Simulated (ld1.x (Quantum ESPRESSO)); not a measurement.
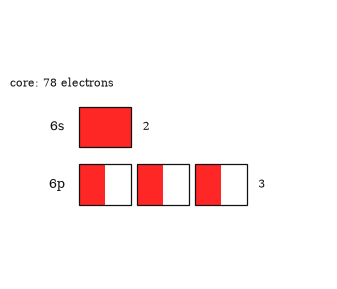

Figure 1. The valence shells of the reference configuration: a box for each of the 2l + 1 orbitals, shaded by the share of the shell that is filled, with the electron count at the right. The shells are those of the unaltered input.

**Pseudopotential generation, with input and output: Bi**

System: bismuth (Bi, Z = 83), core [Xe] 4f14 5d10, reference valence 6s2 6p3, valence charge 5. (This line and the method describe the unaltered input from which the odd one was made.)
Method: TM potential, PBE, fully relativistic, made with ld1.x (Quantum ESPRESSO) 7.5.

### What the run reported

- outcome: refused by the program
- hardware: 1 CPU thread, shared host

### Diagnosis

This input holds a deliberate fault: self-interaction correction asked for in a generation. The generator stopped with the message “ld1_readin: SIC available with all-electron only”.

### Input file
```
 &input
   title='Bi', zed=83., rel=2, dft='PBE', iswitch=3, isic=1,
   config='[Xe] 4f14 5d10 6s2 6p3', rel_dist='average',
   nld=3, rlderiv=2.70, eminld=-3.0, emaxld=5.0, deld=0.02
 /
 &inputp
   pseudotype=2, tm=.true., lloc=-1, rcloc=2.15,
   nlcc=.false.,
   file_pseudopw='Bi.UPF', file_wfcaegen='ae.wfc', file_wfcncgen='nc.wfc', file_beta='beta', file_chi='chi'
 /
2
6S  1  0   2.00   0.00  1.45  1.45  0.0
6P  2  1   3.00   0.00  2.50  2.50  0.0
 &test
   configts(1)='6s2 6p3'
 /
```

Run as:
```bash
ld1.x < Bi.in > Bi.out
```

### Log
```
     Program LD1 v.7.5

 %%%%%%%%%%%%%%%%%%%%%%%%%%%%%%%%%%%%%%%%%%%%%%%%%%%%%%%%%%%%%%%%%%%%%%%%%%%%%%
     Error in routine ld1_readin (1):
     SIC available with all-electron only
 %%%%%%%%%%%%%%%%%%%%%%%%%%%%%%%%%%%%%%%%%%%%%%%%%%%%%%%%%%%%%%%%%%%%%%%%%%%%%%

     stopping ...
```

Timing: the run behind this lasted 0.02 s of wall time on one thread (processor not recorded).
